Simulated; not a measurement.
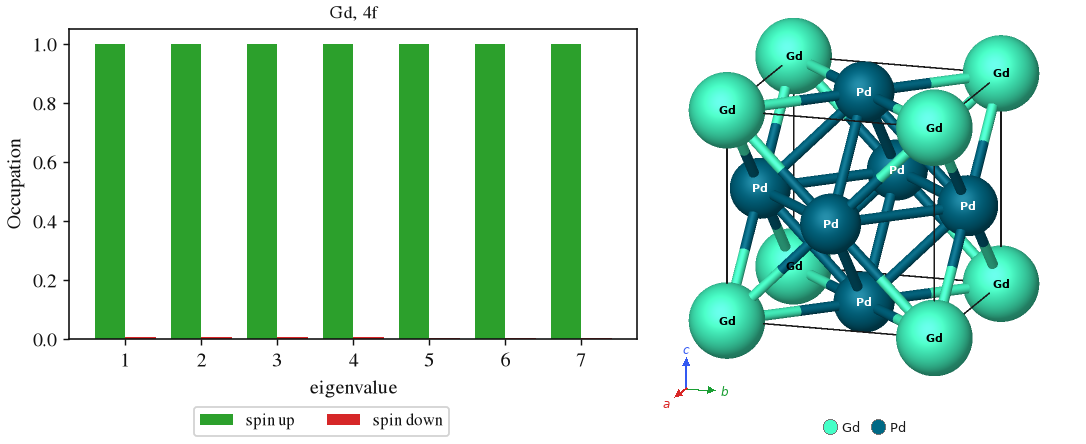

Eigenvalues of the local occupation matrix of the f shell (Löwdin-orthogonalised atomic projectors). The structure is drawn too.

Calculation on GdPd3, space group Pm-3m (No. 221), 4 atoms in the cell, AuCu3 type; a = 4.15 Å, b = 4.15 Å, c = 4.15 Å, α = 90.00°, β = 90.00°, γ = 90.00°.

Computed with an electronic-structure code: DFT PBE+U, scalar-relativistic, plane waves, PAW, Ueff = 6 eV on Gd f, spin-polarised, 4×4×4 k mesh, 420 eV cutoff.

**How many states of the shell are filled, counting eigenvalues over 0.6?**

Counting eigenvalues over 0.6 as filled, Gd has 7 filled f states (f⁷), 7 up and 0 down; the eigenvalues sum to 7.0.

The k mesh is coarse for this system. Spin-orbit coupling is left out, which matters for Gd. Open shells can settle in several states, and this one need not be the lowest.

The PBE+U single point behind this (4 atoms in its input) needed 1.1 s of wall time on 4 threads of AMD EPYC 9R45 (Zen 5), with a peak memory of 0.55 GiB. The host was shared with other jobs. The program was a development build.
